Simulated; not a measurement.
# Sensitivity of the G0W0 gap of As (buckled honeycomb monolayer)

A base run on As (buckled honeycomb monolayer), then changed inputs.

Method: G0W0 on PBEsol, plane waves, PAW; PAW set soft_1.

In doubt: GW ran without a cut-off Coulomb interaction for the vacuum (step 4), so the values of those runs are not to be relied on.

### 1. Set-up

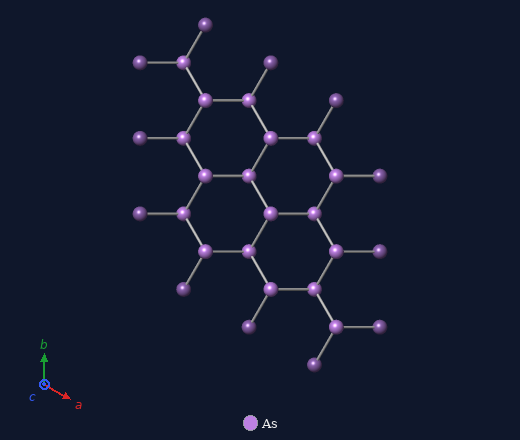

The starting structure, seen from above (arsenic purple). 3×3×1 cells are drawn. Some periodic images of atoms are drawn too.

The cell holds 2 atoms: 2 As. Cell: a = 3.544 Å, b = 3.544 Å, c = 26.000 Å, α = 90.0°, β = 90.0°, γ = 120.0°. Vacuum lies along c.

Structure file:

```cif
data_structure
_symmetry_space_group_name_H-M 'P 1'
_symmetry_Int_Tables_number 1
_cell_length_a 3.5443
_cell_length_b 3.5443
_cell_length_c 26.0000
_cell_angle_alpha 90.000
_cell_angle_beta 90.000
_cell_angle_gamma 120.000
_cell_volume 282.86
loop_
_atom_site_label
_atom_site_type_symbol
_atom_site_fract_x
_atom_site_fract_y
_atom_site_fract_z
_atom_site_occupancy
As1 As 0.33333 0.66667 0.47329 1
As2 As 0.66667 0.33333 0.52671 1
```

The structure was relaxed with PBEsol. The runs that relaxed it are not among those shown. The Coulomb interaction is cut off across the vacuum.

### 2. The base run: 3×3×1 mesh, 254 empty bands, screening to 54 eV, PAW set soft_1 files

G0W0 replaces the xc potential by the self-energy, built once from these orbitals. Only a window of levels is corrected, while the sums run over the empty bands that the input names. This step takes PAW set soft_1 files.

input.yaml

```yaml
crystal:
  lattice:
    - [3.5443329079, 0.0, 0.0]
    - [-1.7721664539, 3.0694823377, 0.0]
    - [0.0, 0.0, 26.0]
  atoms:
    - { symbol: As, position: [0.3333333333, 0.6666666667, 0.4732851741] }
    - { symbol: As, position: [0.6666666667, 0.3333333333, 0.5267148259] }
  periodic: [true, true, false]
kpoints:
  mp_grid: { grid: [3, 3, 1] }
hamiltonian:
  xc: pbesol
  pseudopotentials: { kind: paw, paw: { folder: soft_1 }, xc_functional: pbe }
scf:
  occupations: { method: fixed }
gw:
  n_empty_bands: 254
  ecut_chi: 54.0
  qp_bands: [v2, c2]
  qp_kpoints: band_edges
  screening: { model: contour_deformation }
```

The run is started by

```
> dft run input.yaml --threads 4 --pin off --max-ram 17510MiB --backend cpu --events-out ev --progress --plain --runs-dir out
```

Numbers of over 12 decimals in the logs are rounded to 6 here.

Log:

```text
Engine: dft, aarch64-unknown-linux-gnu
Pseudopotentials: kind: paw
Pseudopotential: As, paw, valence charge 15, recommended cutoff 420 eV (normal), soft_1/As.paw
Functional definition: PBEsol
  exchange = pbesol_x
  correlation = pbesol_c
Crystal: 2 atoms, lattice volume = 282.861 Å³
Basis set: ecut = 420 eV, 5469 PW (Γ)
Bands: 19, of which v1, the nominal top of the filled ones, is band 15 counted from 1 (14 counted from 0)
Symmetry: 12 space group operations
Space group: P-3m1 (ITA 164), of the structure as read, at distance tolerance 6.6e-5 Å
k-points: 3 of 9
Non-local potential: As, projectors of the file, l = 0: 2, l = 1: 2, l = 2: 3, l = 3: 1
PAW form: soft (Blöchl's): semilocal exchange-correlation on the pseudo side does not see the compensation charge
PAW frozen core: As, regenerated for the run's functional, and the local potential with it (the file was generated under x = pbe(κ = 0.804, μ = 0.219515), c = pbe(β = 0.066725))
PAW one-centre angular grid: As, 590 points (default); XC on 64 Gauss nodes
Initial density: superposition of atomic densities (neutral atoms: chi_scale 0, normalization atom)
Initial wavefunctions: pseudopotential atomic-orbital guess
Functional: x = pbesol(κ = 0.804, μ = 0.123457), c = pbesol(β = 0.046)
iter 1 solved again at ethr=1.37e-3 eV; its pass at ethr=3.10e-3 eV (dr2=4.10e-1 eV) is discarded
SCF iter   1: F=—  HF=-9625.399254 eV  |F-HF|=—  |Δ(HF+E_count)|=         —  Δρ=1.27e-2  dr2=4.12e-1  ethr=1.37e-3  ⟨swp⟩=1.7  Hψ=341  notcnv=0  defer=4
preconditioner: auto → none  [insulator: Δε(μ)=1.640 eV  Ē_g=9.710 eV  n_scr=14 (ndim 8)  ℏωp=7.0 eV  f_vac=0.782  ε∞_Penn≈1.5]
SCF iter   2: F=—  HF=-9625.309110 eV  |F-HF|=—  |Δ(HF+E_count)|=   9.01e-2  Δρ=5.86e-3  dr2=6.30e-2  ethr=1.37e-3  ⟨swp⟩=3.0  Hψ=88  notcnv=0  defer=4
SCF iter   3: F=—  HF=-9625.300697 eV  |F-HF|=—  |Δ(HF+E_count)|=   8.41e-3  Δρ=1.33e-3  dr2=6.51e-3  ethr=2.10e-4  ⟨swp⟩=3.7  Hψ=135  notcnv=0  defer=4
SCF iter   4: F=—  HF=-9625.298727 eV  |F-HF|=—  |Δ(HF+E_count)|=   1.97e-3  Δρ=3.90e-4  dr2=1.19e-4  ethr=2.17e-5  ⟨swp⟩=4.3  Hψ=130  notcnv=0  defer=4
SCF iter   5: F=—  HF=-9625.298784 eV  |F-HF|=—  |Δ(HF+E_count)|=   5.68e-5  Δρ=4.85e-5  dr2=3.13e-6  ethr=3.97e-7  ⟨swp⟩=2.3  Hψ=76  notcnv=0  defer=4
SCF iter   6: F=-9625.298783 eV  HF=-9625.298783 eV  |F-HF|=9.50e-9  |Δ(HF+E_count)|=   5.03e-7  Δρ=3.61e-6  dr2=2.22e-8  ethr=3.33e-10  ⟨swp⟩=10.7  Hψ=380  notcnv=0
SCF 1 converged in 6 iterations: F = -9625.298783 eV  dr2 = 2.22e-8
[...]
NSCF: frozen V_eff on 3 k-points
G₀W₀ screening: q 1/3
[... further progress lines ...]
NSCF: frozen V_eff on 1 k-points
SCF converged after 6 iterations
Free energy (F): -9625.298783 eV
Harris-Foulkes:  -9625.298783 eV  (|F-HF|=9.50e-9)
Internal energy: -9625.298783 eV  (E = F + TS)
E sigma→0 (E₀):  -9625.298783 eV
Fermi energy:    -5.004514 eV
--- Per-component energies (eV) ---
  E_band       = -906.280901
  E_kinetic    = 194.960062
  E_local      = -45434.405738  (includes V_loc(G=0)·N_el)
  E_nonlocal   = -783.324366
  E_hartree    = 22744.714067
  E_xc         = -139.258085
  E_vxc        = -146.358963  (∫ρ·V_xc dr)
  E_paw        = -3942.235452  (= ΣΔE_a)
  E_vpaw       = -226.563312  (= ΣTr[D̂ρ^β])
  E_aug_tail   = -0.000015  (compensation charges beyond the density's cutoff)
  E_ewald      = 17732.317884
  E_core_change = 1.932860  (= ΣΔE_core)
  E_smearing   = -0.000000  (= −TS)
  E_closure    = -0.000000  (closes the sum)
  Σ components = -9625.298783   (vs F -9625.298783, Δ=0.00e0)
--- Band table (eV) ---
  k-point 0: bands = [... 11 lower, -12.3923, -5.8498, -5.0045, -5.0045, -2.9723, -1.4785, -1.4785, -0.4111]
  k-point 1: bands = [... 11 lower, -13.0180, -8.9520, -6.6558, -5.9397, -3.5705, -1.3082, -0.4411, 1.1450]
  k-point 2: bands = [... 11 lower, -15.1322, -9.7064, -7.2082, -7.2082, -3.2602, -0.5191, -0.5191, 2.9409]
--- G₀W₀: contour deformation, 6 samples at zero and on the imaginary axis and 1 off it, 9 q-points, 254 empty bands' worth ---
  eigenvalues of the whole cell's RPA ε∞ on this k-mesh (on a slab, of 1 + 4πα/V) = 1.1434, 7.2402, 7.2402; static W/v taken at q = 0 is 0.387372
  bands read: the sum over 269 bands ends inside a degenerate multiplet in 1 slot, whose members it reads at an even weight; the widest, k=0: bands 269 to 270 (counted from 1) at 1/2 each
  gw.qp_kpoints: band_edges: 3 of 3 stored k-points solved, in 1 pass; an edge of the gap read off the rows below is read off those points alone
    ik  band        ε_KS         Σx   Σc(E_QP)       V_xc       Z   E_QP_lin       E_QP  E_QP is
     0    14     -5.0045   -17.1461     1.8585   -15.2395  0.7203    -5.0526    -5.0525  root
     0    15     -5.0045   -17.1461     1.8585   -15.2395  0.7203    -5.0526    -5.0525  root
     0    16     -2.9723    -9.1957    -4.2065   -14.0608  0.7284    -2.2961    -2.3136  root
     0    17     -1.4785    -9.7450    -4.0702   -14.3906  0.6998    -0.8963    -0.9032  root
     1    14     -6.6558   -16.7861     2.2781   -14.3906  0.6992    -6.7739    -6.7732  root
     1    15     -5.9397   -15.3741     1.8044   -13.4313  0.7084    -6.0788    -6.0781  root
     1    16     -3.5705    -7.8171    -3.6401   -11.8227  0.7307    -3.2010    -3.2050  root
     1    17     -1.3082    -7.0220    -4.1543   -11.5015  0.7051    -0.9825    -0.9830  root
     2    14     -7.2082   -15.8785     2.3537   -13.3786  0.6639    -7.3546    -7.3543  root
     2    15     -7.2082   -15.8785     2.3537   -13.3786  0.6639    -7.3546    -7.3543  root
     2    16     -3.2602    -7.3288    -3.5578   -11.2027  0.7265    -2.9411    -2.9441  root
     2    17     -0.5191    -7.6513    -4.0872   -12.1958  0.8140    -0.0281    -0.0618  root
```

Run time: 10 s. Hardware: 4 threads of Arm Neoverse V1, shared host; peak memory 1 GiB; 37 s of CPU time.

In the SCF lines HF is the Harris–Foulkes energy and dr2 the Hartree energy of the density residual, in eV; the loop may stop once dr2 is under the threshold and the program's other checks hold. Hψ counts applications of the Hamiltonian.

This step gave:

| Quantity | Value |
| --- | --- |
| bands summed | 269 |
| plane waves in the screening matrix | 259 |
| q-points in the mesh | 9 |
| G0W0 gap on the mesh | 1.848 eV |
| k of the valence top | 0, 0, 0 |
| k of the conduction bottom | 0, 0.3333, 0 |
| starting gap on the mesh | 1.434 eV |
| Z at the valence top | 0.7203 |
| Z at the conduction bottom | 0.7307 |
| least direct G0W0 gap on the computed points | 2.739 eV |

The gap on the mesh goes from 1.43 eV to 1.85 eV, a correction of +0.41 eV. Between the two edge states, bare exchange in place of the xc potential would open the gap by 5.91 eV, and correlation takes back 5.50 eV.

### 3. Variant: taller cell

The cell differs from the one that the last finished run ended in (c 26.000 → 38.000 Å).

input.yaml, the sections that differ from step 2:

```yaml
crystal:
  lattice:
    - [3.5443329079, 0.0, 0.0]
    - [-1.7721664539, 3.0694823377, 0.0]
    - [0.0, 0.0, 38.0]
  atoms:
    - { symbol: As, position: [0.3333333333, 0.6666666667, 0.4817214349] }
    - { symbol: As, position: [0.6666666667, 0.3333333333, 0.5182785651] }
  periodic: [true, true, false]
gw:
  n_empty_bands: 372
  ecut_chi: 54.0
  qp_bands: [v2, c2]
  qp_kpoints: band_edges
  screening: { model: contour_deformation }
# kpoints, hamiltonian, scf: as in step 2
```

Log:

```text
[...]
Crystal: 2 atoms, lattice volume = 413.412 Å³
Basis set: ecut = 420 eV, 8005 PW (Γ)
Bands: 19, of which v1, the nominal top of the filled ones, is band 15 counted from 1 (14 counted from 0)
Symmetry: 12 space group operations
[...]
k-points: 3 of 9
[...]
SCF iter   7: F=-9625.298828 eV  HF=-9625.298828 eV  |F-HF|=1.72e-8  |Δ(HF+E_count)|=   1.32e-7  Δρ=1.80e-6  dr2=1.01e-8  ethr=3.28e-10  ⟨swp⟩=4.3  Hψ=193  notcnv=0
SCF 1 converged in 7 iterations: F = -9625.298828 eV  dr2 = 1.01e-8
[...]
NSCF: frozen V_eff on 3 k-points
G₀W₀ screening: q 1/3
[... further progress lines ...]
[...]
SCF converged after 7 iterations
Free energy (F): -9625.298828 eV
[...]
Internal energy: -9625.298828 eV  (E = F + TS)
E sigma→0 (E₀):  -9625.298828 eV
Fermi energy:    -5.004191 eV
[...]
--- Band table (eV) ---
  k-point 0: bands = [... 11 lower, -12.3920, -5.8496, -5.0042, -5.0042, -2.9720, -1.4782, -1.4782, -0.4207]
  k-point 1: bands = [... 11 lower, -13.0177, -8.9517, -6.6555, -5.9394, -3.5702, -1.3079, -0.4407, 1.1414]
  k-point 2: bands = [... 11 lower, -15.1319, -9.7061, -7.2079, -7.2079, -3.2600, -0.5189, -0.5189, 2.9409]
[...]
0    14     -5.0042   -17.1461     1.8590   -15.2395  0.7203    -5.0518    -5.0518  root
     0    15     -5.0042   -17.1461     1.8590   -15.2395  0.7203    -5.0518    -5.0518  root
     0    16     -2.9720    -9.1956    -4.2075   -14.0607  0.7284    -2.2969    -2.3144  root
     0    17     -1.4782    -9.7450    -4.0711   -14.3906  0.6998    -0.8969    -0.9037  root
     1    14     -6.6555   -16.7861     2.2783   -14.3906  0.6991    -6.7733    -6.7727  root
     1    15     -5.9394   -15.3740     1.8038   -13.4312  0.7083    -6.0791    -6.0784  root
     1    16     -3.5702    -7.8170    -3.6415   -11.8226  0.7306    -3.2022    -3.2061  root
     1    17     -1.3079    -7.0219    -4.1556   -11.5013  0.7051    -0.9835    -0.9840  root
     2    14     -7.2079   -15.8784     2.3534   -13.3786  0.6639    -7.3545    -7.3543  root
     2    15     -7.2079   -15.8784     2.3534   -13.3786  0.6639    -7.3545    -7.3543  root
     2    16     -3.2600    -7.3287    -3.5592   -11.2026  0.7265    -2.9422    -2.9452  root
     2    17     -0.5189    -7.6511    -4.0893   -12.1956  0.8134    -0.0306    -0.0637  root
```

Run time: 26 s. Hardware: 4 threads; peak memory 1.8 GiB; 97 s of CPU time.

The G0W0 gap on the mesh is 1.846 eV.

Against the base:

```csv
setting,base,variant
empty bands,254,372
cell height (Å),26.0,38.0
```

```csv
quantity,variant,base
starting gap on the mesh,1.434,1.434
G0W0 gap on the mesh,1.846,1.848
least direct G0W0 gap on the computed points,2.737,2.739
Z at the valence top,0.720,0.720
Z at the conduction bottom,0.731,0.731
```

### 4. Variant: repeated sheets, Coulomb interaction not cut

The cell differs from the one that the last finished run ended in (c 38.000 → 13.400 Å).

input.yaml, the sections that differ from step 3:

```yaml
crystal:
  lattice:
    - [3.5443329079, 0.0, 0.0]
    - [-1.7721664539, 3.0694823377, 0.0]
    - [0.0, 0.0, 13.4]
  atoms:
    - { symbol: As, position: [0.3333333333, 0.6666666667, 0.4481652632] }
    - { symbol: As, position: [0.6666666667, 0.3333333333, 0.5518347368] }
  periodic: [true, true, true]
gw:
  n_empty_bands: 131
  ecut_chi: 54.0
  qp_bands: [v2, c2]
  qp_kpoints: band_edges
  screening: { model: contour_deformation }
# kpoints, hamiltonian, scf: as in step 3
```

Log:

```text
[...]
Crystal: 2 atoms, lattice volume = 145.782 Å³
Basis set: ecut = 420 eV, 2823 PW (Γ)
Bands: 19, of which v1, the nominal top of the filled ones, is band 15 counted from 1 (14 counted from 0)
Symmetry: 12 space group operations
[...]
k-points: 3 of 9
[...]
SCF iter   6: F=-9625.298794 eV  HF=-9625.298794 eV  |F-HF|=1.78e-8  |Δ(HF+E_count)|=   5.12e-7  Δρ=3.86e-6  dr2=3.52e-8  ethr=3.33e-10  ⟨swp⟩=8.7  Hψ=257  notcnv=0
SCF 1 converged in 6 iterations: F = -9625.298794 eV  dr2 = 3.52e-8
[...]
G₀W₀ screening: q 1/3
[... further progress lines ...]
[...]
SCF converged after 6 iterations
Free energy (F): -9625.298794 eV
[...]
Internal energy: -9625.298794 eV  (E = F + TS)
E sigma→0 (E₀):  -9625.298794 eV
Fermi energy:    -0.787433 eV
[...]
--- Band table (eV) ---
  k-point 0: bands = [... 11 lower, -8.1754, -1.6330, -0.7874, -0.7874, 1.2457, 2.7385, 2.7385, 3.8934]
  k-point 1: bands = [... 11 lower, -8.8010, -4.7350, -2.4387, -1.7227, 0.6465, 2.9083, 3.7760, 5.4671]
  k-point 2: bands = [... 11 lower, -10.9152, -5.4894, -2.9912, -2.9912, 0.9567, 3.6977, 3.6977, 7.1499]
[...]
0    14     -0.7874   -17.2235     1.9633   -15.2395  0.7271    -0.8081    -0.8081  root
     0    15     -0.7874   -17.2235     1.9633   -15.2395  0.7271    -0.8081    -0.8081  root
     0    16      1.2457    -9.1509    -4.2555   -14.0791  0.7348     1.9347     1.9183  root
     0    17      2.7385    -9.7048    -4.1131   -14.3905  0.7054     3.3160     3.3111  root
     1    14     -2.4387   -16.8624     2.3781   -14.3906  0.7052    -2.5328    -2.5325  root
     1    15     -1.7227   -15.5271     1.9346   -13.4311  0.7145    -1.8849    -1.8841  root
     1    16      0.6465    -7.7382    -3.7054   -11.8217  0.7373     1.0283     1.0246  root
     1    17      2.9083    -6.9432    -4.2175   -11.4945  0.7101     3.2419     3.2421  root
     2    14     -2.9912   -16.0144     2.4755   -13.3786  0.6704    -3.1504    -3.1515  root
     2    15     -2.9912   -16.0144     2.4755   -13.3786  0.6704    -3.1504    -3.1515  root
     2    16      0.9567    -7.2486    -3.6271   -11.2026  0.7331     1.2864     1.2836  root
     2    17      3.6977    -7.5301    -4.1691   -12.1945  0.8261     4.2361     4.1931  root
```

Elapsed: 2.7 s, on 4 threads; peak memory 0.45 GiB.

Against the base:

| setting | base | variant |
| --- | --- | --- |
| empty bands | 254 | 131 |
| cell height (Å) | 26.0 | 13.4 |
| Coulomb cut-off | across the vacuum | none |

```csv
quantity,variant,base
starting gap on the mesh,1.434,1.434
G0W0 gap on the mesh,1.833,1.848
least direct G0W0 gap on the computed points,2.726,2.739
Z at the valence top,0.727,0.720
Z at the conduction bottom,0.737,0.731
```

### 5. Results

- base: 1.85 eV, 10 s
- taller cell: 1.85 eV, 26 s
- repeated sheets, Coulomb interaction not cut: 1.83 eV, 2.7 s

Taller cell: the gap moves by −0.002 eV and the time by a factor of 2.5. The variant differs from the base in empty bands and cell height together, so the change can't be laid to one of them. Repeated sheets, Coulomb interaction not cut: the gap moves by −0.01 eV and the time by a factor of 0.26; such settings are too crude to quote. The variant differs from the base in empty bands, cell height and Coulomb cut-off together, so the change can't be laid to one of them. All runs here use a coarse mesh and modest cutoffs; they test settings and are not final values. Mesh or cutoff lie under what a gap needs, so these runs test behaviour and cost; their gaps are not to be quoted. The mesh in the plane is coarse for a sheet; gap and any exciton binding can still move on denser ones. The many-body steps are scalar-relativistic: spin-orbit coupling is not in them.

[Paths, hosts, dates, memory and timing lines, banners, echoed tables and standing remarks are left out of the program output.]

[Logs are printed without paths, hosts, clocks, repeated set-up lines and the standing remarks that a program may print on its own settings, such as how far it seeks lower states.]

[Runs of the session that timed out or met a known fault of the program may be left out.]

[Cells called generated may have been cut or substituted from an entry of the Crystallography Open Database or the Materials Project.]

[Hosts, paths, dates, database ids (printed as entryN), source tags and the programs' standing remarks are cut or masked in the printed files.]
